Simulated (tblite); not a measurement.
# Frequency calculation, with input and output: C$_{7}$H$_{13}$AlO

System: C$_{7}$H$_{13}$AlO.
Method: GFN2-xTB harmonic vibrations, gas phase (tblite 0.8.0).

It belongs to a series of runs on one base structure; here: H on C replaced by isopropenyl.

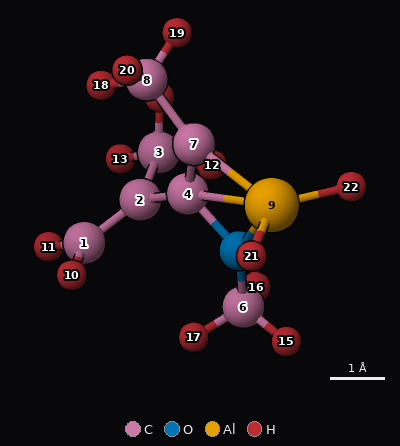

Figure 1. The input geometry (ball-and-stick view, seen at a tilt; atoms are numbered from 1 in the order of the input). Sticks mark near contacts. Bond lengths as drawn: Al–C 2.03 to 2.39 Å, Al–H 1.56 Å, Al–O 1.88 Å, C–C 1.33 to 1.50 Å, C–H 1.08 to 1.09 Å and C–O 1.41 to 1.45 Å.

Input:
```
{"job": {"kind": "ir", "xc": "GFN2-xTB", "basis": "xTB"}, "charge": 0, "multiplicity": 1}
C     -1.724311    -0.380881     1.332006
C     -1.155379    -0.064652     0.176528
C     -1.931398     0.175092    -1.085780
C      0.306468     0.115740     0.067616
O      1.131480    -1.079968     0.024321
C      0.515411    -2.342829     0.030800
C      1.073861     1.209914    -0.000990
C      0.472565     2.585418     0.039950
Al     2.686988    -0.020698    -0.061380
H     -1.144105    -0.523602     2.228628
H     -2.791960    -0.489252     1.427555
H     -1.614129    -0.517086    -1.866059
H     -2.997959     0.053162    -0.914070
H     -1.741781     1.182810    -1.451354
H      1.312480    -3.079273    -0.052904
H     -0.166420    -2.452295    -0.817473
H     -0.036211    -2.509272     0.959868
H     -0.567722     2.568330     0.367783
H      0.523262     3.036796    -0.951025
H      1.042031     3.220253     0.715655
H      3.453087    -0.311351     1.261977
H      3.343333    -0.356970    -1.432502
```

The first line tells a small driver script what to run in tblite; the rest is the geometry in Å.

Run as:
```bash
OMP_NUM_THREADS=1 python <driver script> task.json out
```

What the program printed:
```
mode    cm-1     km/mol
  1      27.0      2.16
  2      59.3      1.26
  3     103.9      0.50
  4     112.4      0.78
  5     119.6      0.21
  6     161.1      0.57
  7     169.0      0.49
  8     209.6      0.87
  9     220.0      0.11
 10     255.3      0.60
 11     263.0      1.26
 12     308.0      1.31
 13     371.1      1.46
 14     403.8      8.18
 15     433.8      2.71
 16     465.6     87.85
 17     515.5      0.52
 18     556.2     84.69
 19     580.6     11.17
 20     618.6    130.50
 21     700.1     52.41
 22     739.4     15.88
 23     764.6    472.35
 24     902.4      7.57
 25     931.1     83.49
 26     961.2     43.68
 27    1008.9      0.50
 28    1019.6     12.61
 29    1037.4      5.85
 30    1050.5     12.87
 31    1107.3    128.55
 32    1133.3      1.62
 33    1141.2      5.27
 34    1184.4     56.94
 35    1264.1     11.99
 36    1391.0      0.63
 37    1393.8      3.34
 38    1403.4      4.59
 39    1413.2      4.73
 40    1460.9      5.22
 41    1467.7      6.91
 42    1475.0      5.56
 43    1478.7      9.75
 44    1482.0      6.10
 45    1493.1      2.44
 46    1628.6     14.93
 47    1703.0     12.38
 48    1727.6    453.23
 49    1729.0    274.18
 50    2959.7     21.09
 51    2972.1     19.55
 52    2985.8     46.05
 53    2995.6     23.82
 54    2998.9     24.98
 55    3025.4     25.11
 56    3028.0     10.89
 57    3034.4      7.87
 58    3041.3     30.90
 59    3096.9     18.41
 60    3122.8     44.49
```

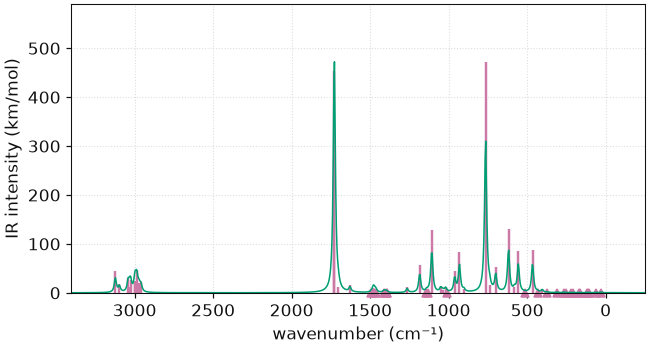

Figure 2. Harmonic infrared spectrum, unscaled: sticks (degenerate modes added up, dark ones marked on the axis) with a Lorentzian envelope of 16 cm⁻¹ full width, scaled to the tallest stick. 60 modes from 27 to 3123 cm⁻¹, none imaginary. The strongest line is at 765 cm⁻¹ (472 km/mol).

Summary:

- outcome: converged
- total energy: −726.9977 eV
- zero-point energy: 107.8000 kcal/mol
- hardware: 1 CPU thread, shared host
- wall time: 3.7 s
- peak memory: 0.18 GiB

Hardware: one thread of Intel Xeon at 2.5 GHz. The machine was shared with other jobs.
